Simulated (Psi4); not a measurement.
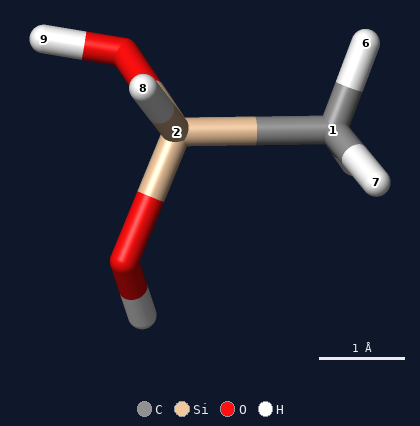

Fig. 1: The structure as given in the input (stick view, seen on its broad side; atoms are numbered from 1 in the order of the input). Bond lengths as drawn: C–H 1.09 Å, C–Si 1.85 Å, H–O 0.96 to 1.10 Å, H–Si 1.48 Å and O–Si 1.65 Å.

## CH$_{6}$O$_{2}$Si: single-point calculation

- system: CH$_{6}$O$_{2}$Si, SMILES C[SiH](O)O
- method: wB97X-D/def2-SVP, RKS (Psi4 1.11)

### Input file (ch6o2si.dat)
```
memory 1600 MB

molecule {
  0 1
  C     -1.258072     0.450693    -0.052325
  Si     0.552428     0.282893     0.300875
  O      0.685328    -1.053107     1.254875
  O      1.459928     0.161393    -1.067525
  H     -1.646172    -0.446907    -0.541525
  H     -1.818472     0.591993     0.874875
  H     -1.449472     1.306693    -0.703325
  H      1.123528     1.472793     0.978775
  H      1.556428    -1.264007     1.593875
  H      1.192100    -0.627600    -1.788900
  symmetry c1
}

set globals {
  basis def2-SVP
}

e_tot = energy('wb97x-d')
```

Run on 1 thread of Intel Xeon (Granite Rapids), 64 GiB of memory available, shared host.

Command:
```bash
psi4 ch6o2si.dat ch6o2si.out -n 1
```

### Log
```
Psi4 1.11 release

   => Loading Basis Set <=

    Name: DEF2-SVP
    Role: ORBITAL
    Keyword: BASIS

   => WB97X-D: Empirical Dispersion <=

    Chai and Head-Gordon Dispersion Correction

        s6 =       1.000000

         ---------------------------------------------------------
                                   SCF
                              RKS Reference
                        1 Threads,   1525 MiB Core
         ---------------------------------------------------------

  ==> Geometry <==

    Molecular point group: c1
    Full point group: C1

    Geometry (in Angstrom), charge = 0, multiplicity = 1:

       Center              X                  Y                   Z               Mass
    ------------   -----------------  -----------------  -----------------  -----------------
         C           -1.689039168639     0.449398979081    -0.195932045569    12.000000000000
         SI           0.121460831361     0.281598979081     0.157267954431    27.976926534650
         O            0.254360831361    -1.054401020919     1.111267954431    15.994914619570
         O            1.028960831361     0.160098979081    -1.211132045569    15.994914619570
         H           -2.077139168639    -0.448201020919    -0.685132045569     1.007825032230
         H           -2.249439168639     0.590698979081     0.731267954431     1.007825032230
         H           -1.880439168639     1.305398979081    -0.846932045569     1.007825032230
         H            0.692560831361     1.471498979081     0.835167954431     1.007825032230
         H            1.125460831361    -1.265301020919     1.450267954431     1.007825032230
         H            0.761132831361    -0.628894020919    -1.932507045569     1.007825032230

  Running in c1 symmetry.

  Rotational constants: A =      0.21813  B =      0.19923  C =      0.12214 [cm^-1]
  Rotational constants: A =   6539.27843  B =   5972.71415  C =   3661.54372 [MHz]
  Nuclear repulsion =  183.170197576273068

  Charge       = 0
  Multiplicity = 1
  Electrons    = 42
  Nalpha       = 21
  Nbeta        = 21

  ==> Algorithm <==

  SCF Algorithm Type is DF.
  DIIS enabled.
  MOM disabled.
  Fractional occupation disabled.
  Guess Type is SAD.
  Energy threshold   = 1.00e-06
  Density threshold  = 1.00e-06
  Integral threshold = 1.00e-12

  ==> Primary Basis <==

  Basis Set: DEF2-SVP
    Blend: DEF2-SVP
    Number of shells: 44
    Number of basis functions: 90
    Number of Cartesian functions: 94
    Spherical Harmonics?: true
    Max angular momentum: 2

  ==> DFT Potential <==

   => LibXC <=

    Version 7.1.2

   => Composite Functional: WB97X-D <=

    wB97X-D Hyb-GGA Exchange-Correlation Functional

    Deriv               =              1
    GGA                 =           TRUE
    Meta                =          FALSE

    Exchange Hybrid     =           TRUE
    MP2 Hybrid          =          FALSE

   => Exchange-Correlation Functionals <=

    1.0000   wB97X-D range-separated functional

   => Exact (HF) Exchange <=

    0.7780            HF,LR [omega = 0.2000]
    0.2220               HF

   => LibXC Density Thresholds  <==

    XC_HYB_GGA_XC_WB97X_D:  1.00E-14

   => Molecular Quadrature <=

    Radial Scheme          =       TREUTLER
    Pruning Scheme         =           NONE
    Nuclear Scheme         =       TREUTLER

    Blocking Scheme        =         OCTREE
    BS radius alpha        =              1
    Pruning alpha          =              1
    Radial Points          =             75
    Spherical Points       =            302
    Total Points           =         215659
    Total Blocks           =           1639
    Max Points             =            255
    Max Functions          =             89
    Weights Tolerance      =       1.00E-15

   => Loading Basis Set <=

    Name: (DEF2-SVP AUX)
    Role: JKFIT
    Keyword: DF_BASIS_SCF

  ==> Integral Setup <==

  DFHelper Memory: AOs need 0.087 GiB; user supplied 0.686 GiB.
  SCF_SUBTYPE=INCORE selected. In-core MEM_DF algorithm will be used.
  Using in-core AOs.

  ==> MemDFJK: Density-Fitted J/K Matrices <==

    J tasked:                   Yes
    K tasked:                   Yes
    wK tasked:                  Yes
    Omega:                2.000E-01
    Memory [MiB]:               702
    Algorithm:                 Core
    Schwarz Cutoff:           1E-12
    Mask sparsity (%):       0.3704
    Fitting Condition:        1E-10

   => Auxiliary Basis Set <=

  Basis Set: (DEF2-SVP AUX)
    Blend: DEF2-UNIVERSAL-JKFIT
    Number of shells: 149
    Number of basis functions: 465
    Number of Cartesian functions: 550
    Spherical Harmonics?: true
    Max angular momentum: 4

  Cached 100.0% of DFT collocation blocks in 0.431 [GiB].

  Minimum eigenvalue in the overlap matrix is 1.0308001349E-02.
  Reciprocal condition number of the overlap matrix is 1.9444589398E-03.
    Using symmetric orthogonalization.

  ==> Pre-Iterations <==

  SCF Guess: Superposition of Atomic Densities via on-the-fly atomic UHF (no occupation information).

   -------------------------
    Irrep   Nso     Nmo
   -------------------------
     A         90      90
   -------------------------
    Total      90      90
   -------------------------

  ==> Iterations <==

                           Total Energy        Delta E     RMS |[F,P]|

   @DF-RKS iter SAD:  -480.59631471531748   -4.80596e+02   0.00000e+00
   @DF-RKS iter   1:  -481.11974697207307   -5.23432e-01   9.65880e-03 ADIIS/DIIS
   @DF-RKS iter   2:  -481.13933069771076   -1.95837e-02   9.86452e-03 ADIIS/DIIS
   @DF-RKS iter   3:  -481.43765263682155   -2.98322e-01   8.78123e-04 ADIIS/DIIS
   @DF-RKS iter   4:  -481.44030391445460   -2.65128e-03   2.59077e-04 ADIIS/DIIS
   @DF-RKS iter   5:  -481.44058716817193   -2.83254e-04   6.32035e-05 DIIS
   @DF-RKS iter   6:  -481.44059937752604   -1.22094e-05   3.29570e-05 DIIS
   @DF-RKS iter   7:  -481.44060292785679   -3.55033e-06   4.81920e-06 DIIS
   @DF-RKS iter   8:  -481.44060306375508   -1.35898e-07   9.90368e-07 DIIS
  Energy and wave function converged.

  ==> Post-Iterations <==

   Electrons on quadrature grid:
      Ntotal   =   42.0000143387 ; deviation = 1.434e-05

    Orbital Energies [Eh]
    ---------------------

    Doubly Occupied:

       1A    -66.287244     2A    -19.256025     3A    -19.246946
       4A    -10.275556     5A     -5.413945     6A     -3.763690
       7A     -3.762088     8A     -3.760467     9A     -1.086381
      10A     -1.052620    11A     -0.788509    12A     -0.638362
      13A     -0.592208    14A     -0.503820    15A     -0.492464
      16A     -0.475524    17A     -0.462538    18A     -0.455121
      19A     -0.402506    20A     -0.394395    21A     -0.375549

    Virtual:

      22A      0.099827    23A      0.138772    24A      0.155249
      25A      0.187670    26A      0.210559    27A      0.215006
      28A      0.228285    29A      0.237505    30A      0.275574
      31A      0.333328    32A      0.455394    33A      0.470361
      34A      0.516210    35A      0.548964    36A      0.560686
      37A      0.588065    38A      0.621101    39A      0.650940
      40A      0.700069    41A      0.707812    42A      0.757941
      43A      0.760529    44A      0.765574    45A      0.779883
      46A      0.905287    47A      0.919466    48A      0.955885
      49A      0.996247    50A      1.088424    51A      1.121955
      52A      1.136942    53A      1.179313    54A      1.256374
      55A      1.277398    56A      1.299741    57A      1.370266
      58A      1.384238    59A      1.495465    60A      1.546717
      61A      1.569725    62A      1.622438    63A      1.692572
      64A      1.739895    65A      1.758988    66A      1.818240
      67A      1.862457    68A      1.872530    69A      1.959812
      70A      2.025992    71A      2.053430    72A      2.079336
      73A      2.223012    74A      2.319141    75A      2.363593
      76A      2.530784    77A      2.543891    78A      2.727973
      79A      2.788997    80A      2.880169    81A      2.911411
      82A      2.933808    83A      2.985613    84A      3.017642
      85A      3.023780    86A      3.055914    87A      3.207206
      88A      3.288285    89A      3.610105    90A      3.795519

    Final Occupation by Irrep:
              A
    DOCC [    21 ]
    NA   [    21 ]
    NB   [    21 ]

  @DF-RKS Final Energy:  -481.44060306375508

   => Energetics <=

    Nuclear Repulsion Energy =            183.1701975762730683
    One-Electron Energy =               -1028.1404543516359809
    Two-Electron Energy =                 395.9278135431406440
    DFT Exchange-Correlation Energy =     -32.3952987749917938
    Empirical Dispersion Energy =          -0.0028610565410251
    VV10 Nonlocal Energy =                  0.0000000000000000
    Total Energy =                       -481.4406030637550771

Computation Completed

Properties will be evaluated at   0.000000,   0.000000,   0.000000 [a0]

Properties computed using the SCF density matrix

 Multipole Moments:

 ------------------------------------------------------------------------------------
     Multipole            Electronic (a.u.)      Nuclear  (a.u.)        Total (a.u.)
 ------------------------------------------------------------------------------------

 L = 1.  Multiply by 2.5417464519 to convert [e a0] to [Debye]
 Dipole X            :          3.3730576           -3.3921965           -0.0191389
 Dipole Y            :         -1.3735009            0.9629366           -0.4105643
 Dipole Z            :          0.1912186           -0.4169131           -0.2256945
 Magnitude           :                                                    0.4689001

 ------------------------------------------------------------------------------------

	total time  =          5 seconds =       0.08 minutes

    Psi4 run time: 0:00:05.30
```

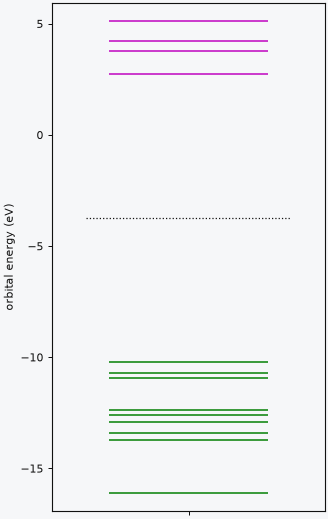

Fig. 2: Orbital energies near the frontier; the dotted line parts filled from empty levels, and levels within 0.02 eV of each other stand side by side. Highest filled −10.22 eV, lowest empty 2.72 eV, 12.94 eV apart.

### Key numbers

```json
{"quantity": "outcome", "value": "converged"}
{"quantity": "total energy", "value": "−481.440603 hartree"}
{"quantity": "dispersion energy", "value": "−0.002861 hartree"}
{"quantity": "basis functions", "value": "90"}
{"quantity": "HOMO", "value": "−10.22 eV"}
{"quantity": "LUMO", "value": "2.72 eV"}
{"quantity": "dipole moment", "value": "1.19 D"}
{"quantity": "wall time", "value": "6.3 s"}
{"quantity": "peak memory", "value": "0.74 GiB"}
```
